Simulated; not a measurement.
# Density of states of glassy 76SiO₂-24MgO (mol %)

Glassy 76SiO₂-24MgO (mol %). The cell has 94 atoms. It was melted and quenched with a classical force field, then relaxed with the functional used here. An LDA calculation by the program (a plane-wave cutoff of 420 eV and the Γ point alone). The curves show what each element contributes.

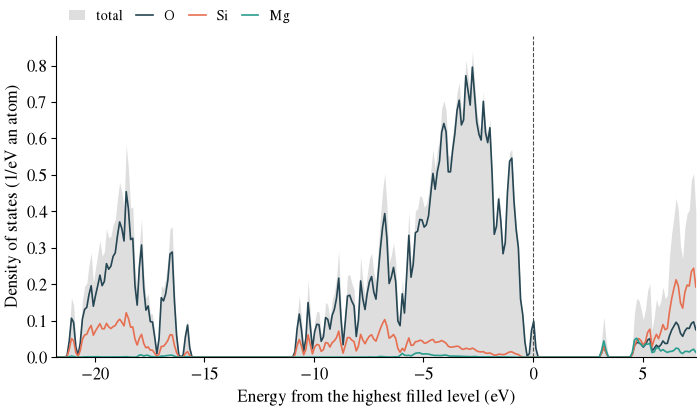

Filled and empty levels are 3.2 eV apart. Only the Γ point was run; other k-points may narrow this a little. The uppermost 1.5 eV of filled states are almost all O p. Above the gap the curves fall short of the total, since atomic orbitals describe the empty states only in part. The lone peak at 3.2 eV is a single level: the Γ point catches only the bottom of that band, and more k-points would fill the empty stretch above it. LDA as a rule gives too small a gap. This cell is one sample of the disorder; single levels at the edges of the gap, and with them its width, differ from sample to sample.

Cost of the run (SCF and DOS, LDA, Mg4Si13O30, 94 atoms, k-mesh 1×1×1, cutoff 420 eV): 21 s of wall time on 4 threads of Arm Neoverse V2, shared host.
